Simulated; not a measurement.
CH6B: molecular dynamics (part 1 of 3)

The run: molecular dynamics of CH6B, multiplicity 2. Method and program: UKS LDA/def2-SVP.

It belongs to a series of runs on one base structure; here: dynamics from the highest image of the converged band. Figures and captions count atoms from 1; the log counts them from 0 in places.

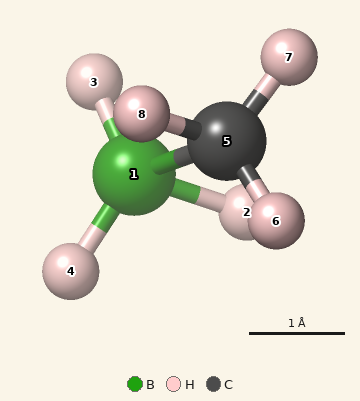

**Figure 1.** The structure as given in the input (ball-and-stick view, seen at a tilt; atoms are numbered from 1 in the order of the input).

Results in brief:

| quantity | value |
| --- | --- |
| outcome | finished |
| mean temperature over the second half | 51 K |
| trajectory | 200 steps, 100 fs |
| ensemble | nve |
| temperature in the input | 100.0 K |
| time step | 0.5 fs |
| potential energy (last step) | −1787.4705 eV |
| mean-field energy (last step) | −1787.4705 eV |
| ⟨S²⟩ (last step) | 0.751 |
| largest force (length of the vector) (last step) | 0.895 eV/Å |
| hardware | 1 thread of Arm Neoverse V1, 24 GiB of memory available, shared host |
| wall time | 2.8 min |
| peak memory | 0.095 GiB |

Remarks:

So short a trajectory is not equilibrated.

The input:
```yaml
crystal:
  periodic: [false, false, false]
  atoms:
    - { symbol: B, position_ang: [-0.021792, 0.058779, 0.740032] }
    - { symbol: H, position_ang: [0.210782, -1.180419, 1.057923] }
    - { symbol: H, position_ang: [0.907654, 0.645707, 0.214215] }
    - { symbol: H, position_ang: [-1.107044, 0.026677, 0.176809] }
    - { symbol: C, position_ang: [0.023794, 0.020814, 2.384671] }
    - { symbol: H, position_ang: [-0.714284, -0.614666, 2.910474] }
    - { symbol: H, position_ang: [1.026909, -0.048716, 2.845965] }
    - { symbol: H, position_ang: [-0.325919, 1.091725, 2.431412] }
magnetization:
  spin_polarized: true
  initial_magnetization: 1
basis:
  gaussian: { orbitals: def2-SVP }
hamiltonian:
  xc: lda
md:
  timestep: 0.5
  n_steps: 200
  ensemble: nve
  temperature: 100.0
  initial_velocities: maxwell_boltzmann
  seed: 2998
```

Launch command:
```bash
dft run input.yaml --threads 1 --pin off --max-ram 2048MiB --backend cpu --events-out ev --progress --plain --runs-dir out
```

What the program printed:
```
Engine: dft, aarch64-unknown-linux-gnu
Functional definition: SPW92
  exchange = slater_x
  correlation = pw_c
660 factors; their error is unknown
mean field evaluation 1: about -1780.8756 eV, gradient 3.4e1 eV
mean field evaluation 2: about -1771.5373 eV, gradient 5.1e1 eV
mean field evaluation 4: about -1787.4668 eV, gradient 2.9e0 eV
mean field evaluation 8: about -1787.5032 eV, gradient 2.7e-2 eV
mean field -1787.50325214 eV, -65.6895329031 hartree, gradient 2.5e-5 eV, S^2 0.751313; 0 other end points of the search recorded, 0 dependent functions left out
the calculation of the forces begins
reference -1787.50328121 eV, -65.6895339711 hartree; 9, 8 occupied and 49, 50 virtual orbitals, 660 factors
md step     0: t =     0.00 fs  T =   100.0 K  F+E_penalty+E_count = -1787.50325214 eV  E_kin = 0.077556 eV  conserved = -1787.42569615 eV  (25 SCF iters)
these checks for a lower state are left out or cut short: starts, cluster_reference, orbital_swaps, neighbouring_geometries, increment
660 factors; their error is unknown
mean field evaluation 16: about -1787.5200 eV, gradient 3.2e-1 eV
mean field -1787.50119882 eV, -65.6894574447 hartree, gradient 2.4e-5 eV, S^2 0.751313; 0 other end points of the search recorded, 0 dependent functions left out
the calculation of the forces begins
reference -1787.50122793 eV, -65.6894585145 hartree; 9, 8 occupied and 49, 50 virtual orbitals, 660 factors
md step     1: t =     0.50 fs  T =    97.4 K  F+E_penalty+E_count = -1787.50119882 eV  E_kin = 0.075530 eV  conserved = -1787.42566833 eV  (29 SCF iters)
[... from here on the SCF iterations and repeated set-up lines of each step are left out, up to the last step ...]
md step     2: t =     1.00 fs  T =    90.1 K  F+E_penalty+E_count = -1787.49550524 eV  E_kin = 0.069910 eV  conserved = -1787.42559526 eV  (29 SCF iters)
md step     3: t =     1.50 fs  T =    79.7 K  F+E_penalty+E_count = -1787.48731443 eV  E_kin = 0.061819 eV  conserved = -1787.42549573 eV  (23 SCF iters)
md step     4: t =     2.00 fs  T =    68.1 K  F+E_penalty+E_count = -1787.47818563 eV  E_kin = 0.052790 eV  conserved = -1787.42539564 eV  (23 SCF iters)
md step     5: t =     2.50 fs  T =    57.2 K  F+E_penalty+E_count = -1787.46968867 eV  E_kin = 0.044368 eV  conserved = -1787.42532034 eV  (23 SCF iters)
md step     6: t =     3.00 fs  T =    48.6 K  F+E_penalty+E_count = -1787.46300954 eV  E_kin = 0.037723 eV  conserved = -1787.42528612 eV  (22 SCF iters)
md step     7: t =     3.50 fs  T =    43.1 K  F+E_penalty+E_count = -1787.45869422 eV  E_kin = 0.033399 eV  conserved = -1787.42529560 eV  (22 SCF iters)
md step     8: t =     4.00 fs  T =    40.3 K  F+E_penalty+E_count = -1787.45660379 eV  E_kin = 0.031265 eV  conserved = -1787.42533839 eV  (22 SCF iters)
md step     9: t =     4.50 fs  T =    39.6 K  F+E_penalty+E_count = -1787.45607220 eV  E_kin = 0.030676 eV  conserved = -1787.42539654 eV  (23 SCF iters)
md step    10: t =     5.00 fs  T =    39.6 K  F+E_penalty+E_count = -1787.45618472 eV  E_kin = 0.030733 eV  conserved = -1787.42545153 eV  (23 SCF iters)
md step    11: t =     5.50 fs  T =    39.4 K  F+E_penalty+E_count = -1787.45606979 eV  E_kin = 0.030580 eV  conserved = -1787.42548973 eV  (23 SCF iters)
md step    12: t =     6.00 fs  T =    38.2 K  F+E_penalty+E_count = -1787.45511990 eV  E_kin = 0.029616 eV  conserved = -1787.42550413 eV  (23 SCF iters)
md step    13: t =     6.50 fs  T =    35.6 K  F+E_penalty+E_count = -1787.45310618 eV  E_kin = 0.027612 eV  conserved = -1787.42549431 eV  (24 SCF iters)
md step    14: t =     7.00 fs  T =    31.9 K  F+E_penalty+E_count = -1787.45018969 eV  E_kin = 0.024725 eV  conserved = -1787.42546449 eV  (23 SCF iters)
md step    15: t =     7.50 fs  T =    27.6 K  F+E_penalty+E_count = -1787.44685432 eV  E_kin = 0.021432 eV  conserved = -1787.42542212 eV  (24 SCF iters)
md step    16: t =     8.00 fs  T =    23.7 K  F+E_penalty+E_count = -1787.44378487 eV  E_kin = 0.018408 eV  conserved = -1787.42537682 eV  (24 SCF iters)
md step    17: t =     8.50 fs  T =    21.1 K  F+E_penalty+E_count = -1787.44170992 eV  E_kin = 0.016371 eV  conserved = -1787.42533932 eV  (22 SCF iters)
md step    18: t =     9.00 fs  T =    20.5 K  F+E_penalty+E_count = -1787.44122937 eV  E_kin = 0.015910 eV  conserved = -1787.42531960 eV  (22 SCF iters)
md step    19: t =     9.50 fs  T =    22.3 K  F+E_penalty+E_count = -1787.44265759 eV  E_kin = 0.017333 eV  conserved = -1787.42532424 eV  (22 SCF iters)
md step    20: t =    10.00 fs  T =    26.5 K  F+E_penalty+E_count = -1787.44592433 eV  E_kin = 0.020571 eV  conserved = -1787.42535347 eV  (23 SCF iters)
md step    21: t =    10.50 fs  T =    32.5 K  F+E_penalty+E_count = -1787.45057544 eV  E_kin = 0.025176 eV  conserved = -1787.42539989 eV  (26 SCF iters)
md step    22: t =    11.00 fs  T =    39.3 K  F+E_penalty+E_count = -1787.45589131 eV  E_kin = 0.030441 eV  conserved = -1787.42545003 eV  (24 SCF iters)
md step    23: t =    11.50 fs  T =    45.9 K  F+E_penalty+E_count = -1787.46109566 eV  E_kin = 0.035607 eV  conserved = -1787.42548899 eV  (23 SCF iters)
md step    24: t =    12.00 fs  T =    51.7 K  F+E_penalty+E_count = -1787.46558237 eV  E_kin = 0.040076 eV  conserved = -1787.42550686 eV  (23 SCF iters)
md step    25: t =    12.50 fs  T =    56.2 K  F+E_penalty+E_count = -1787.46906724 eV  E_kin = 0.043565 eV  conserved = -1787.42550262 eV  (23 SCF iters)
md step    26: t =    13.00 fs  T =    59.5 K  F+E_penalty+E_count = -1787.47160191 eV  E_kin = 0.046117 eV  conserved = -1787.42548448 eV  (23 SCF iters)
md step    27: t =    13.50 fs  T =    61.9 K  F+E_penalty+E_count = -1787.47344977 eV  E_kin = 0.047985 eV  conserved = -1787.42546513 eV  (23 SCF iters)
md step    28: t =    14.00 fs  T =    63.7 K  F+E_penalty+E_count = -1787.47489428 eV  E_kin = 0.049439 eV  conserved = -1787.42545507 eV  (23 SCF iters)
md step    29: t =    14.50 fs  T =    65.3 K  F+E_penalty+E_count = -1787.47608021 eV  E_kin = 0.050623 eV  conserved = -1787.42545765 eV  (23 SCF iters)
md step    30: t =    15.00 fs  T =    66.4 K  F+E_penalty+E_count = -1787.47696135 eV  E_kin = 0.051493 eV  conserved = -1787.42546860 eV  (23 SCF iters)
md step    31: t =    15.50 fs  T =    66.9 K  F+E_penalty+E_count = -1787.47736406 eV  E_kin = 0.051885 eV  conserved = -1787.42547936 eV  (24 SCF iters)
md step    32: t =    16.00 fs  T =    66.6 K  F+E_penalty+E_count = -1787.47711617 eV  E_kin = 0.051634 eV  conserved = -1787.42548229 eV  (24 SCF iters)
md step    33: t =    16.50 fs  T =    65.4 K  F+E_penalty+E_count = -1787.47616623 eV  E_kin = 0.050692 eV  conserved = -1787.42547375 eV  (24 SCF iters)
md step    34: t =    17.00 fs  T =    63.4 K  F+E_penalty+E_count = -1787.47463961 eV  E_kin = 0.049184 eV  conserved = -1787.42545547 eV  (24 SCF iters)
md step    35: t =    17.50 fs  T =    61.1 K  F+E_penalty+E_count = -1787.47281307 eV  E_kin = 0.047380 eV  conserved = -1787.42543337 eV  (24 SCF iters)
md step    36: t =    18.00 fs  T =    58.8 K  F+E_penalty+E_count = -1787.47102627 eV  E_kin = 0.045612 eV  conserved = -1787.42541475 eV  (24 SCF iters)
md step    37: t =    18.50 fs  T =    56.9 K  F+E_penalty+E_count = -1787.46956871 eV  E_kin = 0.044163 eV  conserved = -1787.42540577 eV  (23 SCF iters)
md step    38: t =    19.00 fs  T =    55.7 K  F+E_penalty+E_count = -1787.46858226 eV  E_kin = 0.043173 eV  conserved = -1787.42540957 eV  (23 SCF iters)
md step    39: t =    19.50 fs  T =    54.9 K  F+E_penalty+E_count = -1787.46801092 eV  E_kin = 0.042586 eV  conserved = -1787.42542534 eV  (23 SCF iters)
md step    40: t =    20.00 fs  T =    54.4 K  F+E_penalty+E_count = -1787.46761397 eV  E_kin = 0.042166 eV  conserved = -1787.42544818 eV  (23 SCF iters)
md step    41: t =    20.50 fs  T =    53.6 K  F+E_penalty+E_count = -1787.46704245 eV  E_kin = 0.041572 eV  conserved = -1787.42547041 eV  (24 SCF iters)
md step    42: t =    21.00 fs  T =    52.2 K  F+E_penalty+E_count = -1787.46595997 eV  E_kin = 0.040477 eV  conserved = -1787.42548346 eV  (23 SCF iters)
md step    43: t =    21.50 fs  T =    49.9 K  F+E_penalty+E_count = -1787.46417560 eV  E_kin = 0.038695 eV  conserved = -1787.42548064 eV  (24 SCF iters)
md step    44: t =    22.00 fs  T =    46.8 K  F+E_penalty+E_count = -1787.46174689 eV  E_kin = 0.036287 eV  conserved = -1787.42545969 eV  (26 SCF iters)
md step    45: t =    22.50 fs  T =    43.3 K  F+E_penalty+E_count = -1787.45901305 eV  E_kin = 0.033589 eV  conserved = -1787.42542442 eV  (23 SCF iters)
md step    46: t =    23.00 fs  T =    40.2 K  F+E_penalty+E_count = -1787.45653313 eV  E_kin = 0.031148 eV  conserved = -1787.42538471 eV  (24 SCF iters)
md step    47: t =    23.50 fs  T =    38.1 K  F+E_penalty+E_count = -1787.45493172 eV  E_kin = 0.029578 eV  conserved = -1787.42535370 eV  (23 SCF iters)
md step    48: t =    24.00 fs  T =    37.8 K  F+E_penalty+E_count = -1787.45469277 eV  E_kin = 0.029349 eV  conserved = -1787.42534376 eV  (22 SCF iters)
md step    49: t =    24.50 fs  T =    39.5 K  F+E_penalty+E_count = -1787.45596927 eV  E_kin = 0.030608 eV  conserved = -1787.42536123 eV  (22 SCF iters)
md step    50: t =    25.00 fs  T =    42.7 K  F+E_penalty+E_count = -1787.45848629 eV  E_kin = 0.033083 eV  conserved = -1787.42540328 eV  (22 SCF iters)
md step    51: t =    25.50 fs  T =    46.6 K  F+E_penalty+E_count = -1787.46158488 eV  E_kin = 0.036127 eV  conserved = -1787.42545835 eV  (22 SCF iters)
md step    52: t =    26.00 fs  T =    50.1 K  F+E_penalty+E_count = -1787.46440038 eV  E_kin = 0.038890 eV  conserved = -1787.42551024 eV  (22 SCF iters)
md step    53: t =    26.50 fs  T =    52.3 K  F+E_penalty+E_count = -1787.46611372 eV  E_kin = 0.040570 eV  conserved = -1787.42554380 eV  (22 SCF iters)
md step    54: t =    27.00 fs  T =    52.4 K  F+E_penalty+E_count = -1787.46618838 eV  E_kin = 0.040639 eV  conserved = -1787.42554973 eV  (22 SCF iters)
md step    55: t =    27.50 fs  T =    50.3 K  F+E_penalty+E_count = -1787.46451890 eV  E_kin = 0.038992 eV  conserved = -1787.42552664 eV  (22 SCF iters)
md step    56: t =    28.00 fs  T =    46.4 K  F+E_penalty+E_count = -1787.46145645 eV  E_kin = 0.035976 eV  conserved = -1787.42548047 eV  (22 SCF iters)
md step    57: t =    28.50 fs  T =    41.6 K  F+E_penalty+E_count = -1787.45771846 eV  E_kin = 0.032296 eV  conserved = -1787.42542213 eV  (23 SCF iters)
md step    58: t =    29.00 fs  T =    37.2 K  F+E_penalty+E_count = -1787.45421745 eV  E_kin = 0.028853 eV  conserved = -1787.42536489 eV  (23 SCF iters)
md step    59: t =    29.50 fs  T =    34.2 K  F+E_penalty+E_count = -1787.45185300 eV  E_kin = 0.026532 eV  conserved = -1787.42532120 eV  (23 SCF iters)
md step    60: t =    30.00 fs  T =    33.5 K  F+E_penalty+E_count = -1787.45131262 eV  E_kin = 0.026012 eV  conserved = -1787.42530068 eV  (23 SCF iters)
md step    61: t =    30.50 fs  T =    35.6 K  F+E_penalty+E_count = -1787.45291828 eV  E_kin = 0.027610 eV  conserved = -1787.42530824 eV  (23 SCF iters)
md step    62: t =    31.00 fs  T =    40.2 K  F+E_penalty+E_count = -1787.45654864 eV  E_kin = 0.031206 eV  conserved = -1787.42534286 eV  (22 SCF iters)
md step    63: t =    31.50 fs  T =    46.7 K  F+E_penalty+E_count = -1787.46165490 eV  E_kin = 0.036257 eV  conserved = -1787.42539798 eV  (22 SCF iters)
md step    64: t =    32.00 fs  T =    54.0 K  F+E_penalty+E_count = -1787.46736976 eV  E_kin = 0.041908 eV  conserved = -1787.42546146 eV  (23 SCF iters)
md step    65: t =    32.50 fs  T =    60.8 K  F+E_penalty+E_count = -1787.47269519 eV  E_kin = 0.047176 eV  conserved = -1787.42551923 eV  (23 SCF iters)
md step    66: t =    33.00 fs  T =    66.0 K  F+E_penalty+E_count = -1787.47672547 eV  E_kin = 0.051167 eV  conserved = -1787.42555804 eV  (23 SCF iters)
md step    67: t =    33.50 fs  T =    68.7 K  F+E_penalty+E_count = -1787.47885354 eV  E_kin = 0.053284 eV  conserved = -1787.42556951 eV  (26 SCF iters)
md step    68: t =    34.00 fs  T =    68.8 K  F+E_penalty+E_count = -1787.47890100 eV  E_kin = 0.053348 eV  conserved = -1787.42555269 eV  (29 SCF iters)
md step    69: t =    34.50 fs  T =    66.6 K  F+E_penalty+E_count = -1787.47713215 eV  E_kin = 0.051618 eV  conserved = -1787.42551440 eV  (24 SCF iters)
md step    70: t =    35.00 fs  T =    62.8 K  F+E_penalty+E_count = -1787.47414803 eV  E_kin = 0.048681 eV  conserved = -1787.42546666 eV  (23 SCF iters)
md step    71: t =    35.50 fs  T =    58.4 K  F+E_penalty+E_count = -1787.47070010 eV  E_kin = 0.045278 eV  conserved = -1787.42542233 eV  (24 SCF iters)
md step    72: t =    36.00 fs  T =    54.3 K  F+E_penalty+E_count = -1787.46749079 eV  E_kin = 0.042100 eV  conserved = -1787.42539084 eV  (24 SCF iters)
md step    73: t =    36.50 fs  T =    51.1 K  F+E_penalty+E_count = -1787.46502518 eV  E_kin = 0.039649 eV  conserved = -1787.42537614 eV  (24 SCF iters)
md step    74: t =    37.00 fs  T =    49.2 K  F+E_penalty+E_count = -1787.46354565 eV  E_kin = 0.038168 eV  conserved = -1787.42537731 eV  (22 SCF iters)
md step    75: t =    37.50 fs  T =    48.5 K  F+E_penalty+E_count = -1787.46304255 eV  E_kin = 0.037652 eV  conserved = -1787.42539065 eV  (22 SCF iters)
md step    76: t =    38.00 fs  T =    48.9 K  F+E_penalty+E_count = -1787.46330980 eV  E_kin = 0.037898 eV  conserved = -1787.42541165 eV  (22 SCF iters)
md step    77: t =    38.50 fs  T =    49.7 K  F+E_penalty+E_count = -1787.46401587 eV  E_kin = 0.038580 eV  conserved = -1787.42543584 eV  (22 SCF iters)
md step    78: t =    39.00 fs  T =    50.7 K  F+E_penalty+E_count = -1787.46477529 eV  E_kin = 0.039316 eV  conserved = -1787.42545894 eV  (22 SCF iters)
md step    79: t =    39.50 fs  T =    51.2 K  F+E_penalty+E_count = -1787.46521799 eV  E_kin = 0.039741 eV  conserved = -1787.42547682 eV  (23 SCF iters)
md step    80: t =    40.00 fs  T =    51.0 K  F+E_penalty+E_count = -1787.46505486 eV  E_kin = 0.039569 eV  conserved = -1787.42548612 eV  (23 SCF iters)
md step    81: t =    40.50 fs  T =    49.8 K  F+E_penalty+E_count = -1787.46413090 eV  E_kin = 0.038646 eV  conserved = -1787.42548509 eV  (24 SCF iters)
md step    82: t =    41.00 fs  T =    47.7 K  F+E_penalty+E_count = -1787.46245305 eV  E_kin = 0.036979 eV  conserved = -1787.42547419 eV  (23 SCF iters)
md step    83: t =    41.50 fs  T =    44.8 K  F+E_penalty+E_count = -1787.46018439 eV  E_kin = 0.034729 eV  conserved = -1787.42545580 eV  (24 SCF iters)
md step    84: t =    42.00 fs  T =    41.5 K  F+E_penalty+E_count = -1787.45760815 eV  E_kin = 0.032175 eV  conserved = -1787.42543357 eV  (23 SCF iters)
md step    85: t =    42.50 fs  T =    38.2 K  F+E_penalty+E_count = -1787.45507410 eV  E_kin = 0.029663 eV  conserved = -1787.42541082 eV  (23 SCF iters)
md step    86: t =    43.00 fs  T =    35.5 K  F+E_penalty+E_count = -1787.45294591 eV  E_kin = 0.027556 eV  conserved = -1787.42539012 eV  (24 SCF iters)
md step    87: t =    43.50 fs  T =    33.8 K  F+E_penalty+E_count = -1787.45155918 eV  E_kin = 0.026186 eV  conserved = -1787.42537331 eV  (24 SCF iters)
md step    88: t =    44.00 fs  T =    33.3 K  F+E_penalty+E_count = -1787.45118924 eV  E_kin = 0.025827 eV  conserved = -1787.42536217 eV  (23 SCF iters)
md step    89: t =    44.50 fs  T =    34.4 K  F+E_penalty+E_count = -1787.45201872 eV  E_kin = 0.026659 eV  conserved = -1787.42535955 eV  (23 SCF iters)
md step    90: t =    45.00 fs  T =    37.0 K  F+E_penalty+E_count = -1787.45409346 eV  E_kin = 0.028725 eV  conserved = -1787.42536857 eV  (27 SCF iters)
md step    91: t =    45.50 fs  T =    41.1 K  F+E_penalty+E_count = -1787.45727247 eV  E_kin = 0.031881 eV  conserved = -1787.42539154 eV  (23 SCF iters)
md step    92: t =    46.00 fs  T =    46.1 K  F+E_penalty+E_count = -1787.46119444 eV  E_kin = 0.035767 eV  conserved = -1787.42542758 eV  (24 SCF iters)
md step    93: t =    46.50 fs  T =    51.4 K  F+E_penalty+E_count = -1787.46529673 eV  E_kin = 0.039826 eV  conserved = -1787.42547057 eV  (23 SCF iters)
md step    94: t =    47.00 fs  T =    56.0 K  F+E_penalty+E_count = -1787.46891349 eV  E_kin = 0.043404 eV  conserved = -1787.42550971 eV  (24 SCF iters)
md step    95: t =    47.50 fs  T =    59.2 K  F+E_penalty+E_count = -1787.47144397 eV  E_kin = 0.045911 eV  conserved = -1787.42553275 eV  (23 SCF iters)
md step    96: t =    48.00 fs  T =    60.6 K  F+E_penalty+E_count = -1787.47253995 eV  E_kin = 0.047009 eV  conserved = -1787.42553106 eV  (23 SCF iters)
md step    97: t =    48.50 fs  T =    60.3 K  F+E_penalty+E_count = -1787.47223605 eV  E_kin = 0.046732 eV  conserved = -1787.42550392 eV  (24 SCF iters)
md step    98: t =    49.00 fs  T =    58.7 K  F+E_penalty+E_count = -1787.47095880 eV  E_kin = 0.045499 eV  conserved = -1787.42545968 eV  (22 SCF iters)
md step    99: t =    49.50 fs  T =    56.7 K  F+E_penalty+E_count = -1787.46939691 eV  E_kin = 0.043984 eV  conserved = -1787.42541304 eV  (23 SCF iters)
md step   100: t =    50.00 fs  T =    55.3 K  F+E_penalty+E_count = -1787.46827475 eV  E_kin = 0.042895 eV  conserved = -1787.42537952 eV  (23 SCF iters)
md step   101: t =    50.50 fs  T =    55.1 K  F+E_penalty+E_count = -1787.46811249 eV  E_kin = 0.042743 eV  conserved = -1787.42536984 eV  (23 SCF iters)
md step   102: t =    51.00 fs  T =    56.3 K  F+E_penalty+E_count = -1787.46906006 eV  E_kin = 0.043674 eV  conserved = -1787.42538628 eV  (23 SCF iters)
md step   103: t =    51.50 fs  T =    58.6 K  F+E_penalty+E_count = -1787.47085936 eV  E_kin = 0.045437 eV  conserved = -1787.42542277 eV  (23 SCF iters)
```
